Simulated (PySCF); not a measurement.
C₆H₅ClO₃P (charge −1)

```yaml
atoms:
  - { symbol: O, position_ang: [2.5593, -0.4970, -1.6483] }
  - { symbol: P, position_ang: [2.2499, -0.5094, -0.1882] }
  - { symbol: O, position_ang: [2.5900, -1.6658, 0.6724] }
  - { symbol: O, position_ang: [2.9022, 0.8761, 0.4616] }
  - { symbol: C, position_ang: [0.4433, -0.1453, 0.0082] }
  - { symbol: C, position_ang: [-0.1070, 1.0428, 0.4528] }
  - { symbol: C, position_ang: [-1.4818, 1.2022, 0.5247] }
  - { symbol: C, position_ang: [-2.2960, 0.1539, 0.1403] }
  - { symbol: Cl, position_ang: [-4.0255, 0.3506, 0.2168] }
  - { symbol: C, position_ang: [-1.7703, -1.0470, -0.3032] }
  - { symbol: C, position_ang: [-0.3953, -1.1813, -0.3651] }
  - { symbol: H, position_ang: [3.0688, 1.4036, -0.3167] }
  - { symbol: H, position_ang: [0.5411, 1.8524, 0.7562] }
  - { symbol: H, position_ang: [-1.9185, 2.1278, 0.8730] }
  - { symbol: H, position_ang: [-2.4280, -1.8538, -0.5936] }
  - { symbol: H, position_ang: [0.0603, -2.1009, -0.7023] }
```

Geometry: GFN2-xTB.

Computed with PBE0/pcSseg-1, SCF density, gas phase, non-relativistic in PySCF 2.14.0.

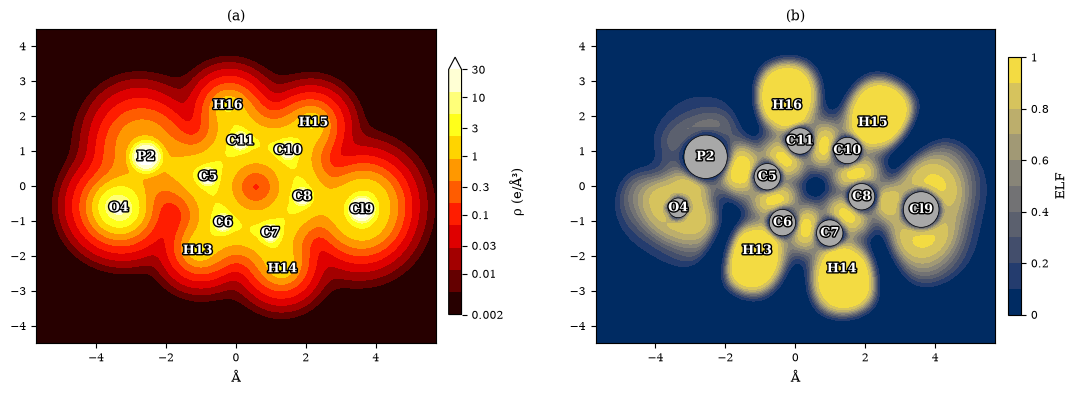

Figure 1. (a) total electron density; (b) ELF on the plane of atoms C7, C8 and Cl9. Grey discs cover the atomic cores in the ELF map.

### What does the map show?

- The section cuts through P, O, C, Cl and H sites.
- C–C (1.38 Å): ρ is about 2.1 e/Å³ halfway; the ELF peaks at about 0.95 between the atoms: localised, covalent bonding.
- C–Cl (1.74 Å): ρ is about 1.4 e/Å³ halfway; the ELF peaks at about 0.90 between the atoms (a shared electron pair).
- C–P (1.85 Å): ρ at the midpoint is about 1.1 e/Å³; the ELF peaks at about 0.95 between the atoms: a covalent bond.
- P–O (1.66 Å): ρ at the midpoint is about 1.3 e/Å³; the ELF peaks at about 0.85 between the atoms, as expected for a polar covalent bond.
- C–H (1.08 Å): the density is about 2.1 e/Å³ at the midpoint; the ELF climbs to about 1 towards the hydrogen, as it does in any bond to H; a covalent bond by its length.
- The ELF also peaks beside Cl9 and O4, away from the bonds: lone-pair regions.

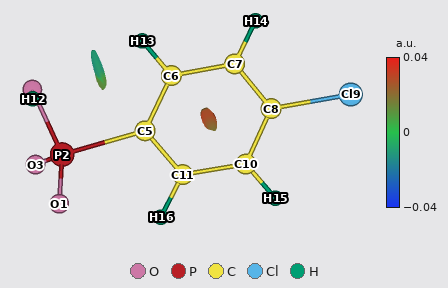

Figure 2. Non-covalent interaction (NCI) plot: the surface where the reduced density gradient is 0.5, for densities under 0.05 a.u., coloured by sign(λ₂)ρ; seen at a tilt.

### What holds or crowds the atoms apart from the covalent bonds?

- Between H13 and C6 on one side and O4 and P2 on the other: a weak contact, attractive (blue-green) on one side and crowded (olive to red) on the other
- Inside the ring or cage of C5, C6, C7, C8, C10 and C11: steric crowding (red)

Cost: the PBE0/pcSseg-1 NMR shielding run behind this (16 atoms in its input) needed 2.5 min of wall time on one thread (processor not recorded).
